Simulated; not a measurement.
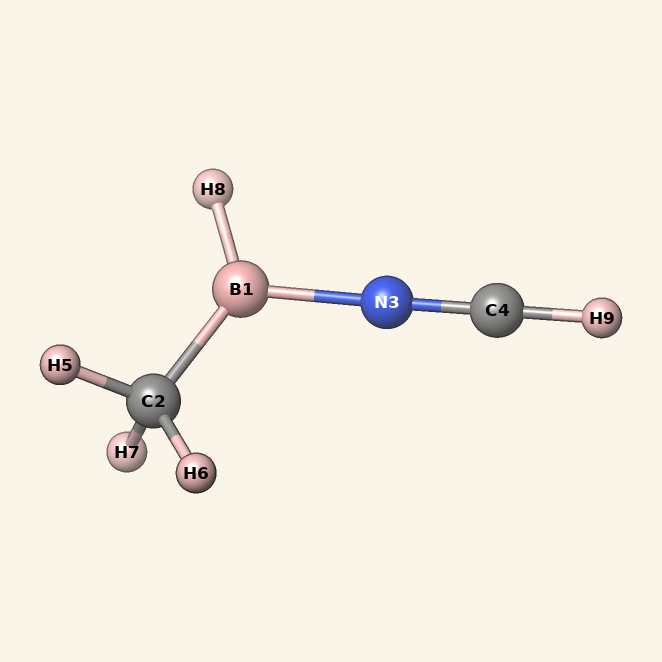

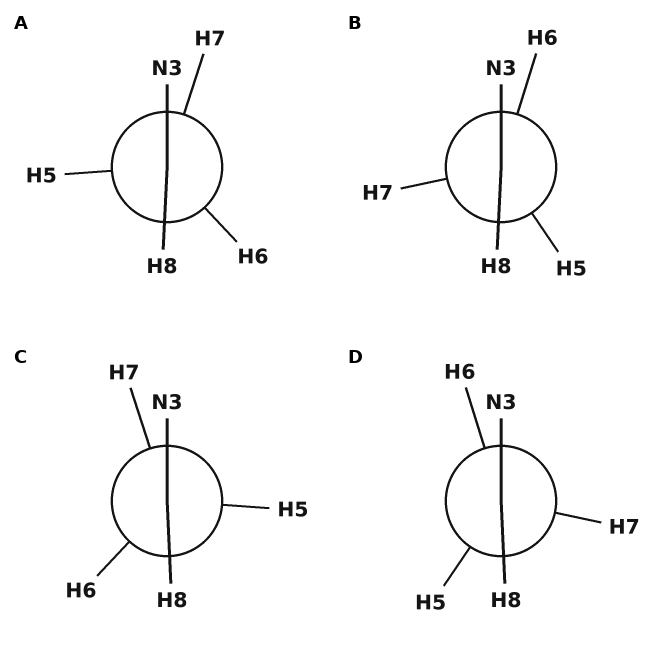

Distant atoms are faded towards the background colour. Bonds that would overlap in a projection are set slightly apart. State: charge +1, singlet. Computed geometry: PBE0-D4/def2-TZVP optimisation. No frequency run is at hand to confirm it as a minimum.

Which Newman projection shows the view along B1–C2, with B1 in front?

Answer. B. The torsion angle N3–B1–C2–H5 is 146°, anticlinal.

Time and hardware: the PBE0-D4/def2-TZVP run behind this (9 atoms in its input) took 39 s of wall time on 2 threads of Intel Xeon 6975P-C. The host was shared, and the program was a development build.
